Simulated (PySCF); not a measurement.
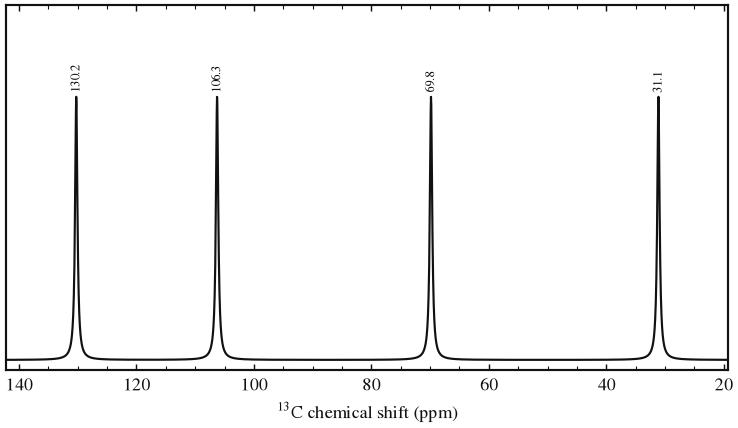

GIAO shifts, PBE0/pcSseg-1, PySCF, at a GFN2-xTB geometry (no frequency check), against TMS for ¹³C computed at the same level. Gas phase, fully decoupled, line heights follow the number of nuclei, widths are arbitrary (no quadrupolar broadening); values of one conformer, averaged over methyl-type rotors and exact or near symmetry; other conformers aren't averaged in.

### Which molecule was computed?
A. C₃H₇F₃N⁺, SMILES C[NH2+]CC(F)(F)F
B. C₄H₅F₃O₂, SMILES FC(F)(F)O[C@@H]1CCO1
C. C₅H₈ (isoprene), SMILES C=CC(=C)C
D. C₂H₇BO, SMILES CBOC

Option B. Its ¹³C signals: 130.2 (1 C), 106.3 (1 C), 69.8 (1 C), 31.1 (1 C) ppm.

Known limits of this run: the tight-binding geometry is rougher than a DFT one and adds to the error.

Cost: 4 timed runs behind this (PBE0/pcSseg-1 NMR shielding; inputs of 11 to 14 atoms) took 5.6 to 22 s of wall time each, on one thread of Arm Neoverse V1 or Arm Neoverse V2. The hosts were shared with other jobs, which can slow a run.
